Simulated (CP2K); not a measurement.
# Core excitations of formic acid at the O K edge

The O K edge of one free molecule of formic acid (CH₂O₂), computed by linear-response time-dependent DFT in CP2K (PBE with 45 % exact exchange, aug-cc-pVTZ basis) at a relaxed geometry; the core level is corrected by the GW2X method. Each line is drawn as a Gaussian of 0.5 eV full width. Dashed lines mark the ionisation thresholds.

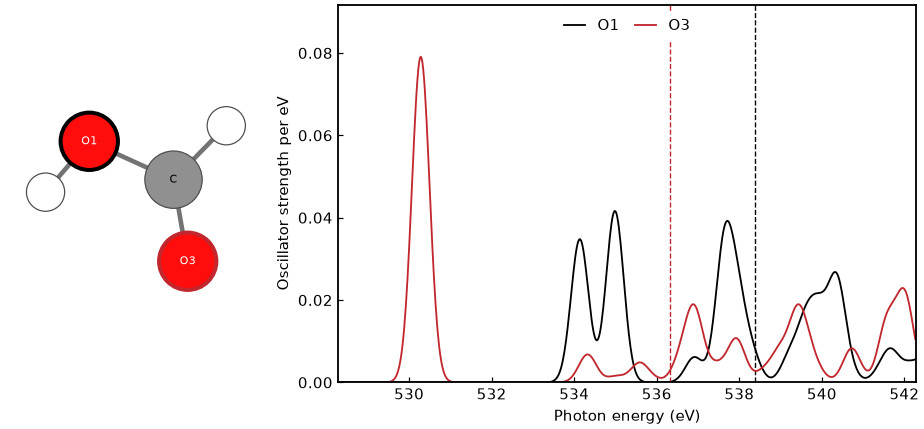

The first maxima lie at 530.3 eV for O3 (bonded to C) and 534.1 eV for O1 (bonded to C and H). The level of O1 is the deepest: its ionisation energy, 538.4 eV, exceeds that of O3 by 2.1 eV. Measured lines are widened by vibrations, which aren't included, and lines and thresholds may lie up to about 3 eV away. Past the threshold the finite basis replaces the continuum by separate lines, which shouldn't be read one by one.

The run (CP2K, core-level spectrum, PBEh(45%), all-electron, CH2O2, 5 atoms, basis aug-cc-pVTZ) took 23 s on 2 threads of Arm Neoverse V2, shared host.
